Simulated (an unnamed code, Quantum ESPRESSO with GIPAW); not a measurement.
# ¹⁷O NMR of Na₂CaSi₆P₆O₂₉ glass, atom by atom

Phosphosilicate glass of composition Na₂CaSi₆P₆O₂₉, as a cell of 44 atoms that classical molecular dynamics quenched from the melt and PBE relaxed. Each point is one O atom, with its shielding from a GIPAW calculation (PBE, Quantum ESPRESSO) and its coupling from the field gradient by the unnamed code.

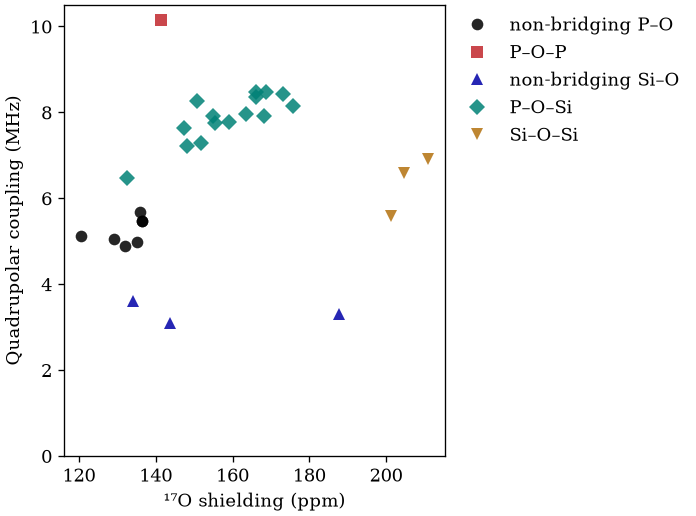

Oxygens bound to one P and not bridging average 132.2 ppm and oxygens in Si–O–Si bridges 205.7 ppm. The two don't overlap on this axis. Computed so, ¹⁷O couplings come out about 10 to 20 % above those measured in silica. Real glasses cool far more slowly; the model shows how kinds of atom differ, and its counts of them shouldn't be taken over.

Measured cost of this study's runs, whether or not they are used above (PBE, Na2CaSi6P6O29, 44 atoms), on shared hosts:

| program | run | k-mesh | cutoff | hardware | wall time |
| --- | --- | --- | --- | --- | --- |
| unnamed code | cell relaxation | 2×2×2 | 420 eV | 8 threads of Arm Neoverse N1 | 9.3 min |
| unnamed code | SCF and fields at the nuclei | 2×2×2 | 420 eV | 8 threads of Arm Neoverse V2 | 16 s |

Each time is that of one step. Some steps read the files of earlier runs, which need not all be listed here.

[This study's Quantum ESPRESSO runs used a patched development version (8.0dev).]
